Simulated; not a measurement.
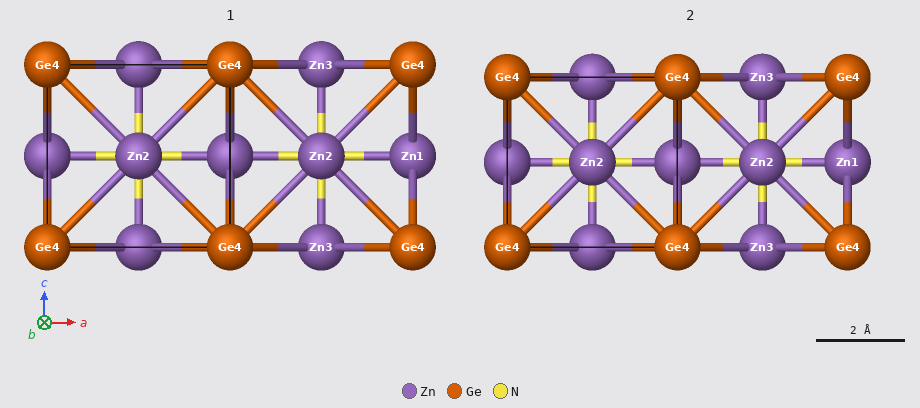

Two geometries of solid Zn3GeN (a generated structure, set up in Pm-3m) (coarse preliminary run), drawn at one scale. One is the start of a relaxation, the other its converged end. The picture is a ball-and-stick view of the cell of the calculation, repeated 2 × 1 × 1 with one cell outlined, seen along the b axis.

Computed with an electronic-structure code, DFT PBE, scalar-relativistic, plane waves, PAW. Settings: plane-wave cutoff 420 eV; k-point mesh 6 × 6 × 6; occupations gaussian; smearing width 0.1 eV; no spin polarisation; cell and atoms relaxed; force threshold 0.05 eV/Å; at most 80 steps.

Which one is relaxed?

Answer. Structure 1 is the relaxed one. The atoms keep their places relative to the cell (all moves are under 0.005 Å). The drawn cell changes as follows: a = b = c 3.900 → 4.188 Å (+7.4 %); the volume changes by +23.9 %. Some distances before and after: Ge–Zn 2.758 → 2.962 Å, N–Zn 1.950 → 2.094 Å. The space group stays Pm-3m (No. 221). The energy falls by 1.173 eV per cell of the calculation in 4 accepted moves (6 points after the start). All forces vanish by symmetry, so only the cell relaxes. The pressure goes from 32.52 to 0.05 GPa. The SCF was repeated twice at an unchanged geometry on a basis and grid sized afresh for the cell, which shifted the energy by 55.3 meV per cell of the calculation at most. The run took roughly 18 core-seconds on a shared host.
